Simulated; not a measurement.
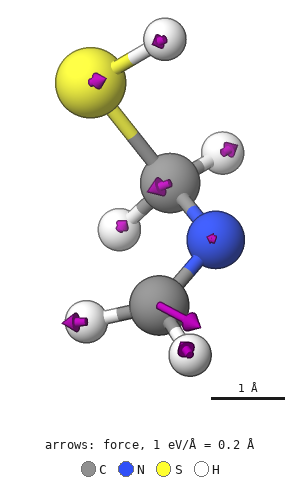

Starting geometry of C₂H₅NS (coarse preliminary run) with the computed forces as purple arrows. Style: ball-and-stick. Shown from a free direction.

The start comes from a force field.

Computed with RKS PBE-D4/def2-SVP.

Input
```yaml
crystal:
  periodic: [false, false, false]
  atoms:
    - {symbol: C, position_ang: [-0.106000, 1.172300, -0.894900]}
    - {symbol: N, position_ang: [-0.753200, 0.143400, -0.520900]}
    - {symbol: C, position_ang: [0.116700, -0.849700, 0.051100]}
    - {symbol: S, position_ang: [0.570100, -0.636400, 1.828800]}
    - {symbol: H, position_ang: [0.933800, 1.381500, -0.826500]}
    - {symbol: H, position_ang: [-0.739500, 2.047800, -1.364000]}
    - {symbol: H, position_ang: [-0.289200, -1.832000, -0.059300]}
    - {symbol: H, position_ang: [1.142400, -0.879900, -0.480400]}
    - {symbol: H, position_ang: [-0.786500, -0.593200, 2.249000]}
basis:
  gaussian: {orbitals: def2-SVP}
hamiltonian: {xc: pbe, dispersion: d4}
relax: {f_tol: 0.03, max_steps: 200}
```

Command:
```bash
dft run in.yaml --threads 2 --pin off --events-out ev --progress --plain --max-ram 4352MiB
```

Is this structure relaxed? If not, where do the atoms go?

It isn't relaxed: the largest force vector, on C1, is 4.45 eV/Å. The final displacements have little in common with the starting forces (cosine between the two patterns 0.10). H5 moves most after the best rigid fit: 0.55 Å. Largest moves by element: H 0.55 Å, N 0.32 Å, S 0.22 Å, C 0.14 Å. Near-neighbour distances that change, for instance: C1–H6 1.178 → 1.108 Å, S4–H9 1.421 → 1.363 Å, C1–H5 1.063 → 1.119 Å, C3–H7 1.069 → 1.110 Å. Among the angles between lasting bonds that change: C1–N2–C3 111.6° → 118.0°, N2–C1–H5 129.7° → 123.7°, N2–C3–S4 116.8° → 111.4°. Among other motions, groups turn about N2–C3 by about 30°. The energy falls by 7.98 kcal/mol in 10 accepted moves (11 points after the start). The largest force component goes from 3.6 to 0.011 eV/Å. The line search rejected the trial step at point 2 of the run, counted from 0.

The run behind this (9 atoms in its input) took 14 s on 2 threads of Arm Neoverse V2. The host was shared, so the time is rough. The program was a development build.
